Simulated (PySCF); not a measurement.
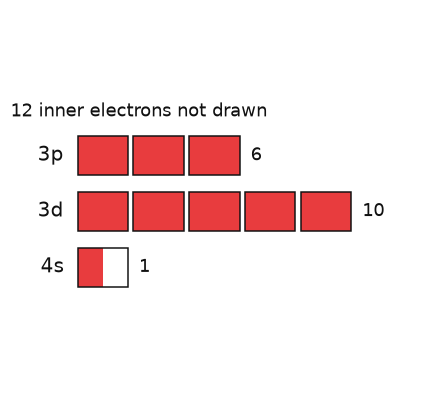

**Figure 1.** The outer shells of the nominal configuration: a box for each of the 2l + 1 orbitals, shaded by the share of the shell that is filled, with the electron count at the right.

**Atomic calculation for Ge³⁺**

System: Ge³⁺, configuration 1s2 2s2 2p6 3s2 3p6 3d10 4s1, multiplicity 2.
Method: unrestricted CAM-B3LYP, aug-cc-pVQZ-PP with ECP10, scalar-relativistic core potential (PySCF).

## The input
```python
from pyscf import gto, scf, dft, mp, cc
mol = gto.M(atom="Ge 0 0 0", charge=3, spin=1, symmetry="D2h",
            basis="aug-cc-pVQZ-PP",
            ecp="aug-cc-pVQZ-PP")
mf = dft.UKS(mol, xc="CAMB3LYP")
mf.irrep_nelec = {'Ag': (4, 3), 'B1g': (1, 1), 'B2g': (1, 1), 'B3g': (1, 1), 'B1u': (1, 1), 'B2u': (1, 1), 'B3u': (1, 1)}
mf.kernel()
```

The script is an equivalent of what the driver set up; the driver started from orbitals of its own, so the log can be shorter than this script's would be, and it computed the properties (radii, ⟨L²⟩, response) afterwards. It held the occupations shell by shell, which the script's counts by irreducible representation don't always enforce.

## Output (extracts)
```
damping factor = 0
level_shift factor = 0
DIIS = <class 'pyscf.scf.diis.CDIIS'>
diis_start_cycle = 1
diis_space = 10
diis_damp = 0
SCF conv_tol = 1e-09
SCF conv_tol_grad = None
number electrons alpha = 10  beta = 9
XC functionals = CAMB3LYP
    T. Yanai, D. P. Tew, and N. C. Handy.,  Chem. Phys. Lett. 393, 51 (2004)
cycle= 1 E= -292.367654956127  delta_E= -0.00448  |g|= 0.103  |ddm|= 1.08
cycle= 2 E= -292.368152887188  delta_E= -0.000498  |g|= 0.0845  |ddm|= 0.594
cycle= 3 E= -292.369184842605  delta_E= -0.00103  |g|= 0.00062  |ddm|= 0.252
cycle= 4 E= -292.369185066723  delta_E= -2.24e-07  |g|= 2.79e-05  |ddm|= 0.00579
cycle= 5 E= -292.36918506713  delta_E= -4.07e-10  |g|= 1.48e-06  |ddm|= 0.000169
converged SCF energy = -292.36918506713  <S^2> = 0.75013328  2S+1 = 2.0001333
```

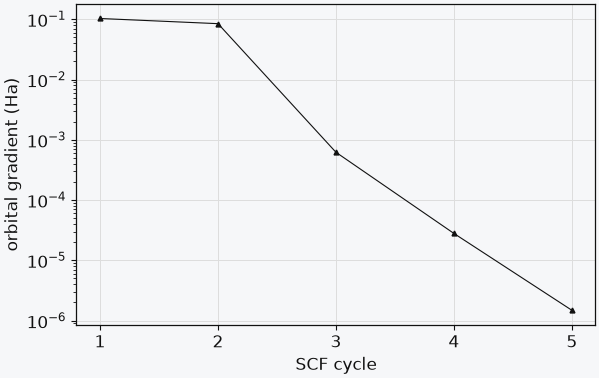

**Figure 2.** Convergence: orbital gradient against the SCF cycle. The residual falls at every step. It goes from 0.10 to 1.5×10⁻⁶ in 5 steps.

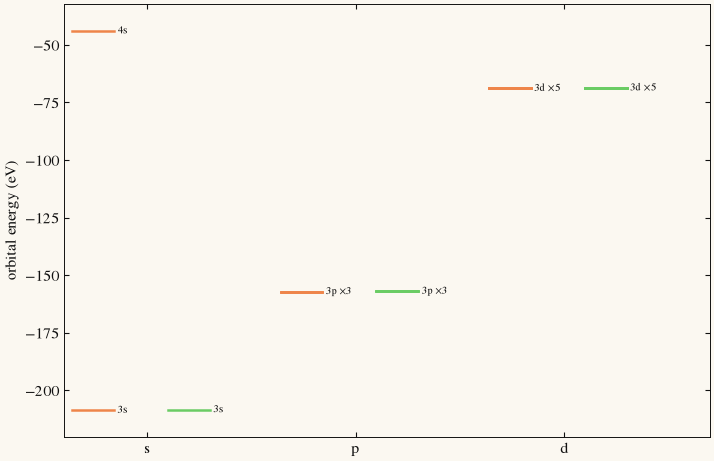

**Figure 3.** Orbital energies of the mean field, from the top down to −208.7 eV, by angular momentum, α spin at the left of each column and β at the right; ×n counts the orbitals under one label. The highest filled orbital is 4s α at −43.9 eV, the lowest empty one s β at −37.1 eV.

## Results in brief

```tsv
quantity	value
outcome	converged
total energy (valence electrons, under a core potential)	−292.369185 hartree
⟨S²⟩	0.750
SCF iterations	5
hardware	1 CPU thread, shared host
CPU time	7.9 s (integrals apart)
```
